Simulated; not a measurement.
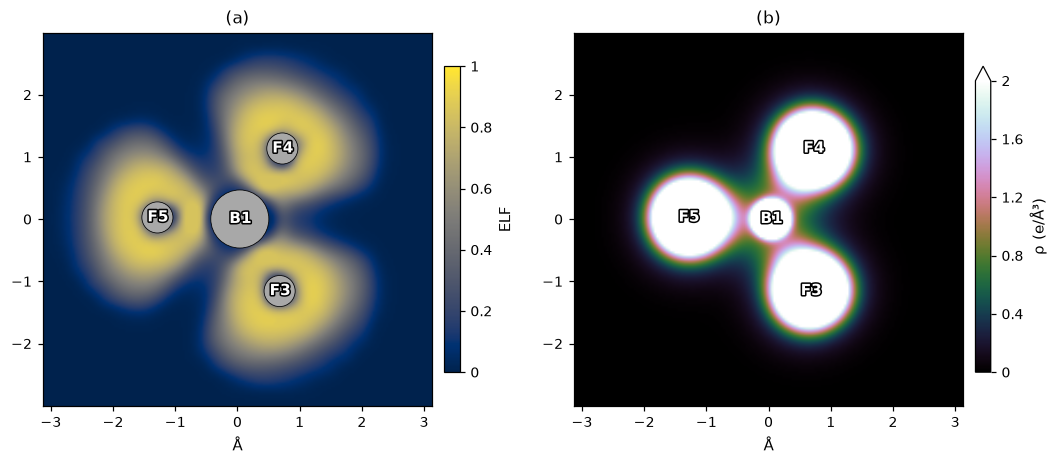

The picture shows: BF$_{3}$···H$_{2}$. (a) ELF; (b) electron density on the plane of atoms F4, B1 and F5. Grey discs cover the atomic cores in the ELF map.

These are results of an electronic-structure code, RKS PBE-D4/def2-SVP, not measurements.

Input

```
crystal:
  periodic: [false, false, false]
  atoms:
    - { symbol: B, position_ang: [0.019293, -0.484727, -0.366424] }
    - { symbol: H, position_ang: [0.004018, 0.135965, 1.94429] }
    - { symbol: F, position_ang: [1.152863, 0.153643, -0.613134] }
    - { symbol: F, position_ang: [-1.139065, 0.112025, -0.601922] }
    - { symbol: F, position_ang: [0.044341, -1.744352, 0.043967] }
    - { symbol: H, position_ang: [0.024451, -0.575154, 1.823623] }
basis:
  gaussian: { orbitals: def2-SVP }
hamiltonian:
  xc: pbe
  dispersion: d4
relax:
  f_tol: 0.03
  max_steps: 50
output:
  orbitals: {}
```

Run with:

```sh
dft run input.yaml --threads 1 --pin off --max-ram 2048MiB --backend cpu --events-out ev --progress --plain --runs-dir out
```

The fields are those of the run's last geometry, not of the input's.

### What does the map show?

The plane passes through B and F nuclei.
B–F (1.32 Å): ρ is about 2.2 e/Å³ halfway; the ELF peaks at about 0.85 between the atoms; a shared but strongly polarised pair.
The ELF also peaks beside F3, F5 and F4, away from the bonds: lone-pair regions.

The PBE-D4/def2-SVP relaxation behind this (6 atoms in its input) took 7.9 s of wall time on one thread of Arm Neoverse V2, with a peak memory of 0.11 GiB. The host was shared, so the time is rough. The program was a development build.
